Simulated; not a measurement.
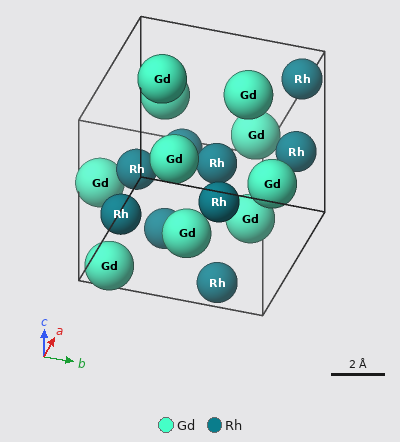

Fig. 1: The input geometry (spheres-only view of the cell of the calculation, seen at an oblique angle). An atom can appear more than once, as a periodic image.

**Single-point calculation, with input and output: GdRh (part 1 of 2)**

GdRh (disordered cell, 18 atoms in the cell), computed with DFT, PBE, plane waves, PAW, spin-polarised.

Figures and captions count atoms from 1; the log counts them from 0 in places.

## Input
```yaml
crystal:
  lattice:
    - [7.3296289398, 0.0, 0.0]
    - [0.0, 7.3296289398, 0.0]
    - [0.0, 0.0, 7.3296289398]
  atoms:
    - { symbol: Gd, position: [0.9207868184, 0.6112823668, 0.6963825843], spin: 7.61 }
    - { symbol: Gd, position: [0.0715090436, 0.1418534731, 0.0779600805], spin: 7.55 }
    - { symbol: Gd, position: [0.3675889734, 0.4620107742, 0.1580987891], spin: 7.59 }
    - { symbol: Gd, position: [0.0251943585, 0.1069445459, 0.6180926872], spin: -7.6 }
    - { symbol: Gd, position: [0.2970911814, 0.8322172069, 0.3764616428], spin: 7.62 }
    - { symbol: Gd, position: [0.7121394627, 0.277952052, 0.3588319372], spin: 7.59 }
    - { symbol: Gd, position: [0.6050623345, 0.2654611842, 0.8250119374], spin: 7.62 }
    - { symbol: Gd, position: [0.3957711704, 0.8278648512, 0.8333094025], spin: 7.61 }
    - { symbol: Gd, position: [0.7655159497, 0.7931166765, 0.2823343628], spin: 7.58 }
    - { symbol: Rh, position: [0.0708632401, 0.4428086012, 0.3758504919] }
    - { symbol: Rh, position: [0.1122123126, 0.7147119172, 1.0716780909] }
    - { symbol: Rh, position: [0.8147983154, 0.4869175285, 0.0701556275] }
    - { symbol: Rh, position: [0.5244107616, 0.5724732908, 0.5163505032] }
    - { symbol: Rh, position: [0.6607347878, 0.957993857, 0.5861457383] }
    - { symbol: Rh, position: [0.2649221093, 0.4725426767, 0.7512412152] }
    - { symbol: Rh, position: [0.3484794132, 0.1968586493, 0.511697609] }
    - { symbol: Rh, position: [0.8356232508, 0.9315284318, 0.9202053339] }
    - { symbol: Rh, position: [0.471408905, 0.0696345741, 0.1244036909] }
  symmetry: { detect: false }
basis:
  ecutwfc: 420
kpoints:
  mp_grid: { grid: [2, 2, 2] }
hamiltonian:
  xc: pbe
scf:
  occupations: { method: gaussian, width: 0.05 }
  lower_state_search: "off"
output:
  forces: true
  eigenvalues: true
  stress: true
magnetization:
  spin_polarized: true
```

Hardware: 8 threads of Intel Xeon @ 2.50GHz (Skylake/Cascade Lake), 32 GiB of memory available, shared host.

Run as:
```bash
dft run input.yaml --threads 8 --pin off --max-ram 14336MiB --backend cpu --events-out ev --progress --plain --runs-dir out
```

## What the program printed
```
Engine: dft, x86_64-unknown-linux-gnu
Pseudopotentials: kind: paw
Pseudopotential: Gd, paw, valence charge 18, recommended cutoff 420 eV (normal), Gd.paw
Pseudopotential: Rh, paw, valence charge 17, recommended cutoff 420 eV (normal), Rh.paw
Functional definition: PBE
  parameter kappa = 0.804
  parameter beta = 0.06672455060314922
  exchange = pbe_x(kappa = kappa, mu = beta*pi^2/3)
  correlation = pbe_c(beta = beta)
Crystal: 18 atoms, lattice volume = 393.773 Å³
Basis set: ecut = 420 eV, 7809 PW (Γ), exchange–correlation on 100×100×100 points (8 copies of the dense FFT grid, shifted against one another)
Bands: 231, of which v1, the nominal top of the filled ones, is band 158 counted from 1 (157 counted from 0)
Symmetry: 1 space group operations
k-points: 8
Non-local potential: Gd, projectors of the file, l = 0: 3, l = 1: 2, l = 2: 2, l = 3: 3
Non-local potential: Rh, projectors of the file, l = 0: 3, l = 1: 2, l = 2: 2, l = 3: 1
PAW form: soft (Blöchl's): semilocal exchange-correlation on the pseudo side does not see the compensation charge
PAW one-centre angular grid: Gd, 590 points (default); XC on 64 Gauss nodes
PAW one-centre angular grid: Rh, 590 points (default); XC on 64 Gauss nodes
Initial density: superposition of atomic densities (chi_scale 0.1, normalization cell, long waves kept (reshape's long-wave potential 0.04 eV rms))
Starting moments: Σ|m| = 68.37 μB on 9 of 18 sites
Initial wavefunctions: pseudopotential atomic-orbital guess
Functional: x = pbe(κ = 0.804, μ = 0.2195149727645171), c = pbe(β = 0.06672455060314922)
SCF iter   1: F=—  HF=-141795.275310 eV  |F-HF|=—  |Δ(HF+E_count)|=         —  Δρ=6.97e-1 (↑3.89e-1 ↓6.97e-1)  dr2=6.17e3  dr2_m=2.45e2  M=11.205 μB ∫|m|=13.855 μB  β_m=0.02  ethr=3.10e-3  ⟨swp⟩=5.9  Hψ=11601  notcnv=0  defer=284
Mixer restart at iter 1: flushing history
preconditioner: auto → Kerker (q_TF=auto, 2.629 Å⁻¹)  [metal: Δε(μ)=0.018 eV  Ē_g=10.041 eV  σ=0.050 eV  W_gap=0.20  n_scr=122 (ndim 8)  ℏωp=28.1 eV  f_vac=0.000  D(μ)=24.61/eV (n_scr^D=250)]
spin=Collinear: Kerker preconditioning applied to the charge; magnetization (m = ρ↑ − ρ↓) channel mixes plain (no charge-response kernel on spin).
SCF iter   2: F=—  HF=-141688.479676 eV  |F-HF|=—  |Δ(HF+E_count)|=    1.07e2  Δρ=4.04e-1 (↑3.39e-1 ↓4.04e-1)  dr2=3.20e3  dr2_m=1.12e2  M=35.449 μB ∫|m|=39.407 μB  β_m=0.03  ethr=3.10e-3  ⟨swp⟩=3.1  Hψ=7512  notcnv=0  defer=701
Mixer restart at iter 2: flushing history
SCF iter   3: F=—  HF=-141652.815446 eV  |F-HF|=—  |Δ(HF+E_count)|=    3.57e1  Δρ=2.84e-1 (↑2.31e-1 ↓2.84e-1)  dr2=1.25e3  dr2_m=9.03e1  M=39.719 μB ∫|m|=55.645 μB  β_m=0.00  ethr=3.10e-3  ⟨swp⟩=3.0  Hψ=6236  notcnv=0  defer=696
Mixer restart at iter 3: flushing history
SCF iter   4: F=—  HF=-141649.706625 eV  |F-HF|=—  |Δ(HF+E_count)|=    3.11e0  Δρ=2.26e-1 (↑2.25e-1 ↓2.26e-1)  dr2=9.56e2  dr2_m=7.74e1  M=42.426 μB ∫|m|=58.251 μB  β_m=0.01  ethr=3.10e-3  ⟨swp⟩=1.8  Hψ=4114  notcnv=0  defer=685
Mixer restart at iter 4: flushing history
SCF iter   5: F=—  HF=-141644.894021 eV  |F-HF|=—  |Δ(HF+E_count)|=    4.81e0  Δρ=2.15e-1 (↑2.15e-1 ↓1.94e-1)  dr2=6.52e2  dr2_m=8.64e1  M=46.952 μB ∫|m|=62.583 μB  β_m=0.05  ethr=3.10e-3  ⟨swp⟩=2.5  Hψ=3866  notcnv=0  defer=650
Mixer restart at iter 5: flushing history
SCF iter   6: F=—  HF=-141632.896553 eV  |F-HF|=—  |Δ(HF+E_count)|=    1.20e1  Δρ=2.13e-1 (↑1.97e-1 ↓2.13e-1)  dr2=3.38e2  dr2_m=1.18e2  M=50.927 μB ∫|m|=67.726 μB  β_m=0.12  ethr=3.10e-3  ⟨swp⟩=3.5  Hψ=5565  notcnv=0  defer=620
Mixer restart at iter 6: flushing history
SCF iter   7: F=—  HF=-141626.633894 eV  |F-HF|=—  |Δ(HF+E_count)|=    6.26e0  Δρ=1.96e-1 (↑1.76e-1 ↓1.96e-1)  dr2=2.50e2  dr2_m=9.92e1  M=50.848 μB ∫|m|=67.770 μB  β_m=0.15  ethr=3.10e-3  ⟨swp⟩=3.4  Hψ=4451  notcnv=0  defer=614
Mixer restart at iter 7: flushing history
SCF iter   8: F=—  HF=-141620.146262 eV  |F-HF|=—  |Δ(HF+E_count)|=    6.49e0  Δρ=1.75e-1 (↑1.52e-1 ↓1.75e-1)  dr2=1.75e2  dr2_m=7.79e1  M=50.642 μB ∫|m|=67.507 μB  β_m=0.20  ethr=3.10e-3  ⟨swp⟩=3.3  Hψ=4525  notcnv=0  defer=615
Mixer restart at iter 8: flushing history
SCF iter   9: F=—  HF=-141613.277068 eV  |F-HF|=—  |Δ(HF+E_count)|=    6.87e0  Δρ=1.48e-1 (↑1.24e-1 ↓1.48e-1)  dr2=1.12e2  dr2_m=5.47e1  M=50.311 μB ∫|m|=67.014 μB  β_m=1.00  ethr=3.10e-3  ⟨swp⟩=2.6  Hψ=4577  notcnv=0  defer=627
SCF iter  10: F=—  HF=-141590.748751 eV  |F-HF|=—  |Δ(HF+E_count)|=    2.25e1  Δρ=2.68e-2 (↑2.15e-2 ↓2.68e-2)  dr2=1.87e1  dr2_m=6.49e-1  M=48.780 μB ∫|m|=62.894 μB  β_m=0.30  ethr=3.10e-3  ⟨swp⟩=4.6  Hψ=10076  notcnv=0  defer=634
SCF iter  11: F=—  HF=-141609.232664 eV  |F-HF|=—  |Δ(HF+E_count)|=    1.85e1  Δρ=2.87e-2 (↑2.17e-2 ↓2.87e-2)  dr2=3.94e0  dr2_m=1.51e0  M=49.721 μB ∫|m|=64.894 μB  β_m=1.00  ethr=3.10e-3  ⟨swp⟩=4.8  Hψ=7690  notcnv=0  defer=634
SCF iter  12: F=—  HF=-141615.088253 eV  |F-HF|=—  |Δ(HF+E_count)|=    5.86e0  Δρ=1.17e-2 (↑1.02e-2 ↓1.17e-2)  dr2=1.94e0  dr2_m=2.06e-2  M=49.765 μB ∫|m|=64.629 μB  β_m=1.00  ethr=1.25e-3  ⟨swp⟩=4.1  Hψ=6740  notcnv=0  defer=630
SCF iter  13: F=—  HF=-141620.249959 eV  |F-HF|=—  |Δ(HF+E_count)|=    5.16e0  Δρ=4.58e-3 (↑4.03e-3 ↓4.58e-3)  dr2=3.92e-1  dr2_m=2.66e-3  M=49.810 μB ∫|m|=64.626 μB  β_m=0.30  ethr=6.17e-4  ⟨swp⟩=4.9  Hψ=7254  notcnv=0  defer=679
Mixer restart at iter 13: flushing history
spin-set hold released at iteration 13 (site moments contracting): the magnetisation degrees of freedom join the quasi-Newton model from the next iteration; the mixer history was flushed
SCF iter  14: F=—  HF=-141622.884735 eV  |F-HF|=—  |Δ(HF+E_count)|=    2.63e0  Δρ=2.76e-3 (↑2.60e-3 ↓2.76e-3)  dr2=1.37e-1  dr2_m=1.07e-3  M=49.784 μB ∫|m|=64.589 μB  β_m=0.65  ethr=1.24e-4  ⟨swp⟩=3.5  Hψ=6222  notcnv=0  defer=677
SCF iter  15: F=—  HF=-141625.626228 eV  |F-HF|=—  |Δ(HF+E_count)|=    2.74e0  Δρ=6.35e-3 (↑6.23e-3 ↓6.35e-3)  dr2=1.10e0  dr2_m=2.25e-3  M=49.860 μB ∫|m|=64.707 μB  β_m=0.49  ethr=4.36e-5  ⟨swp⟩=6.6  Hψ=8983  notcnv=0  defer=684
SCF iter  16: F=—  HF=-141625.493104 eV  |F-HF|=—  |Δ(HF+E_count)|=   1.33e-1  Δρ=8.33e-4 (↑8.33e-4 ↓8.19e-4)  dr2=1.15e-2  dr2_m=9.01e-4  M=49.781 μB ∫|m|=64.589 μB  β_m=0.74  ethr=4.36e-5  ⟨swp⟩=5.9  Hψ=7875  notcnv=0  defer=684
SCF iter  17: F=—  HF=-141625.491532 eV  |F-HF|=—  |Δ(HF+E_count)|=   1.57e-3  Δρ=4.88e-4 (↑3.77e-4 ↓4.88e-4)  dr2=3.53e-3  dr2_m=2.40e-4  M=49.770 μB ∫|m|=64.554 μB  β_m=0.87  ethr=3.64e-6  ⟨swp⟩=2.9  Hψ=6218  notcnv=0  defer=682
SCF iter  18: F=—  HF=-141625.492428 eV  |F-HF|=—  |Δ(HF+E_count)|=   8.96e-4  Δρ=5.44e-4 (↑3.51e-4 ↓5.44e-4)  dr2=4.46e-3  dr2_m=1.02e-4  M=49.764 μB ∫|m|=64.538 μB  β_m=0.72  ethr=1.12e-6  ⟨swp⟩=3.2  Hψ=5881  notcnv=0  defer=681
SCF iter  19: F=—  HF=-141625.491628 eV  |F-HF|=—  |Δ(HF+E_count)|=   8.00e-4  Δρ=1.62e-4 (↑1.28e-4 ↓1.62e-4)  dr2=5.03e-4  dr2_m=1.01e-5  M=49.765 μB ∫|m|=64.531 μB  β_m=0.84  ethr=1.12e-6  ⟨swp⟩=3.1  Hψ=5704  notcnv=0  defer=681
SCF iter  20: F=—  HF=-141625.491628 eV  |F-HF|=—  |Δ(HF+E_count)|=   6.35e-7  Δρ=1.56e-4 (↑1.56e-4 ↓1.56e-4)  dr2=5.58e-4  dr2_m=3.18e-6  M=49.762 μB ∫|m|=64.520 μB  β_m=0.64  ethr=1.60e-7  ⟨swp⟩=2.1  Hψ=5692  notcnv=0  defer=681
SCF iter  21: F=—  HF=-141625.491534 eV  |F-HF|=—  |Δ(HF+E_count)|=   9.43e-5  Δρ=3.66e-5 (↑3.59e-5 ↓3.66e-5)  dr2=3.81e-5  dr2_m=1.18e-6  M=49.764 μB ∫|m|=64.523 μB  β_m=0.82  ethr=1.60e-7  ⟨swp⟩=2.0  Hψ=4812  notcnv=0  defer=681
SCF iter  22: F=—  HF=-141625.489615 eV  |F-HF|=—  |Δ(HF+E_count)|=   1.92e-3  Δρ=4.08e-5 (↑4.07e-5 ↓4.08e-5)  dr2=4.15e-5  dr2_m=3.12e-7  M=49.765 μB ∫|m|=64.524 μB  β_m=0.73  ethr=1.21e-8  ⟨swp⟩=2.0  Hψ=5781  notcnv=0  defer=681
SCF iter  23: F=—  HF=-141625.489611 eV  |F-HF|=—  |Δ(HF+E_count)|=   3.76e-6  Δρ=1.75e-5 (↑1.23e-5 ↓1.75e-5)  dr2=4.95e-6  dr2_m=1.63e-7  M=49.765 μB ∫|m|=64.523 μB  β_m=0.84  ethr=1.21e-8  ⟨swp⟩=2.0  Hψ=4445  notcnv=0  defer=681
SCF iter  24: F=—  HF=-141625.489611 eV  |F-HF|=—  |Δ(HF+E_count)|=  5.82e-10  Δρ=1.00e-5 (↑9.99e-6 ↓1.00e-5)  dr2=2.81e-6  dr2_m=9.16e-9  M=49.765 μB ∫|m|=64.523 μB  β_m=0.75  ethr=1.57e-9  ⟨swp⟩=2.0  Hψ=5095  notcnv=0  defer=681
SCF iter  25: F=—  HF=-141625.489611 eV  |F-HF|=—  |Δ(HF+E_count)|=   2.36e-7  Δρ=4.00e-6 (↑3.85e-6 ↓4.00e-6)  dr2=4.30e-7  dr2_m=3.37e-9  M=49.765 μB ∫|m|=64.523 μB  β_m=0.78  ethr=8.91e-10  ⟨swp⟩=2.0  Hψ=5064  notcnv=0  defer=681
SCF iter  26: F=—  HF=-141625.489611 eV  |F-HF|=—  |Δ(HF+E_count)|=   9.46e-9  Δρ=4.26e-6 (↑3.79e-6 ↓4.26e-6)  dr2=5.01e-7  dr2_m=2.54e-9  M=49.765 μB ∫|m|=64.523 μB  β_m=0.61  ethr=1.37e-10  ⟨swp⟩=2.0  Hψ=5373  notcnv=0  defer=681
SCF iter  27: F=-141625.489611 eV  HF=-141625.489611 eV  |F-HF|=1.19e-8  |Δ(HF+E_count)|=   4.24e-8  Δρ=8.78e-7 (↑7.70e-7 ↓8.78e-7)  dr2=2.21e-8  dr2_m=3.03e-10  M=49.765 μB ∫|m|=64.523 μB  ethr=3.17e-11  ⟨swp⟩=11.9  Hψ=19451  notcnv=0
SCF 1 converged in 27 iterations: F = -141625.489611 eV  dr2 = 2.21e-8
  greatest PAW one-centre occupation: 1.000 electrons in one spin orbital (limit 2), on the Rh atom at site 12 (counted from 0), in its partial waves of l = 0
```

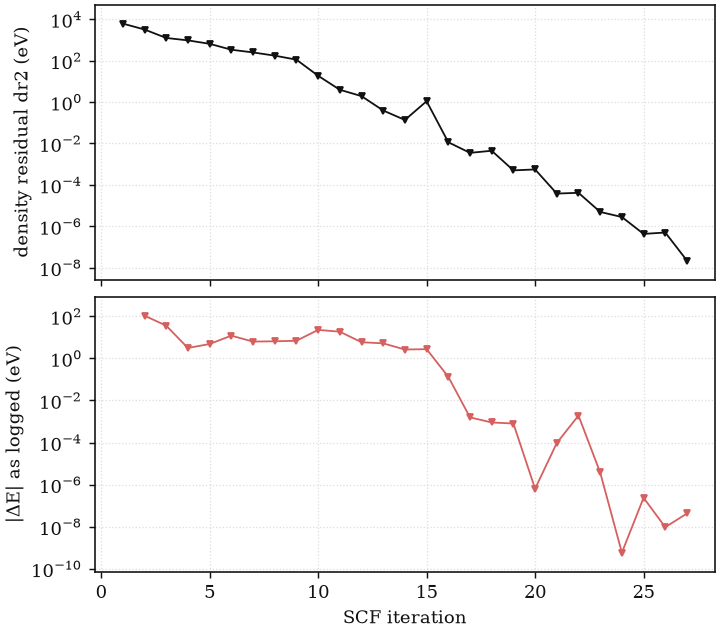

Fig. 2: Convergence of the self-consistent field: density residual dr2 and size of the energy change against the SCF iteration. The residual comes down, with one marked jump up, by a factor of about 8, at step 15.

```
SCF converged after 27 iterations
Magnetization: 49.7650 μB (182.3825 up, 132.6175 down)
Absolute magnetization: 64.5229 μB (∫|ρ↑−ρ↓|, with the PAW one-centre terms)
Spin contamination: 7.2697 ħ² per cell (⟨S²⟩ above its minimum at these occupations)
Per-site moments (μB) at R_I (Å): [(6.9276547237522434, 1.1340529753659943), (6.8948918604673715, 1.0679547035036896), (6.916975382882993, 1.1143070874113326), (-6.871624522390283, 1.06432089453083), (6.915958773449948, 1.1260555286238672), (6.917629610108648, 1.1212941072765272), (6.940379630600512, 1.1546604198729247), (6.923904248166852, 1.1640530053472773), (6.898849299211514, 1.0920759227678272), (-0.03798317831348514, 1.1143070874113326), (-0.013977695444339995, 1.1172276770143155), (-0.04760660567049774, 1.1212941072765272), (-0.041468366113337485, 1.100536039259662), (0.0010962784701874667, 1.0920759227678272), (-0.05230896094757071, 1.100536039259662), (-0.008703940970553782, 1.06432089453083), (-0.007381142210092312, 1.0679547035036896), (-0.024691326348275016, 1.1546604198729247)]
Free energy (F): -141625.489611 eV
Harris-Foulkes:  -141625.489611 eV  (|F-HF|=1.19e-8)
Internal energy: -141625.475490 eV  (E = F + TS)
E sigma→0 (E₀):  -141625.482550 eV
Entropy (-TS):   -0.014121 eV (-0.785 meV/atom)
Fermi energy:    16.025041 eV
--- Per-component energies (eV) ---
  E_band       = -1221.384316
  E_kinetic    = 8817.287897
  E_local      = -35920.118082  (includes V_loc(G=0)·N_el)
  E_nonlocal   = 5832.317351
  E_hartree    = 14122.776987
  E_xc         = -4101.214448
  E_vxc        = -4789.449296  (∫ρ·V_xc dr)
  E_paw        = -90346.560863  (= ΣΔE_a)
  E_vpaw       = -3406.970201  (= ΣTr[D̂ρ^β])
  E_aug_tail   = 0.007986  (compensation charges beyond the density's cutoff)
  E_ewald      = -40029.972316
  E_smearing   = -0.014121  (= −TS)
  E_closure    = 0.000000  (closes the sum)
  Σ components = -141625.489611   (vs F -141625.489611, Δ=0.00e0)
--- Forces (eV/Å), atoms counted from 1 ---
  atom   1  Gd    -0.21721388     0.29336240     0.59445663
  atom   2  Gd     0.30214468     0.61846018     0.21755334
  atom   3  Gd     0.43470129    -0.27825051    -0.17958780
  atom   4  Gd     0.13516944     0.36552196     0.48933079
  atom   5  Gd    -0.01647187     0.07089850     0.11066124
  atom   6  Gd    -0.34721530     0.06992642    -0.26282379
  atom   7  Gd    -0.35751150    -0.04689741     0.15352192
  atom   8  Gd     0.45053422    -0.37712195     0.26173438
  atom   9  Gd     0.14954503    -0.47773834    -0.72266576
  atom  10  Rh    -0.27749315     0.07549435     0.14966421
  atom  11  Rh    -0.30771649     0.22634708    -0.43596383
  atom  12  Rh     0.28218793    -0.06441464    -0.38633472
  atom  13  Rh     0.09206693    -0.13331005     0.21044364
  atom  14  Rh    -0.12833078     0.15886844    -0.23734176
  atom  15  Rh    -0.41347610    -0.46593785     0.37530034
  atom  16  Rh     0.24466500     0.21938086    -0.61810932
  atom  17  Rh    -0.16880424    -0.18266774    -0.00999569
  atom  18  Rh     0.14318881    -0.07188842     0.29016431
  max |Σ_I F_I| component: 3.33e-5 eV/Å
--- Stress (GPa, compression-positive) ---
        0.952019      -0.636629      -1.176147
       -0.636629       0.582552       0.813522
       -1.176147       0.813522       1.729695
  P = ⅓ Tr σ = 1.0881 GPa (10.881 kbar)
--- Band table (eV; the first three rows and the last of 16) ---
```

Cost: the run behind this (18 atoms in its input) took 29 s (wall time) on 8 threads of Intel Xeon Platinum 8259CL (Skylake/Cascade Lake). The machine was shared, and the program was a development build.
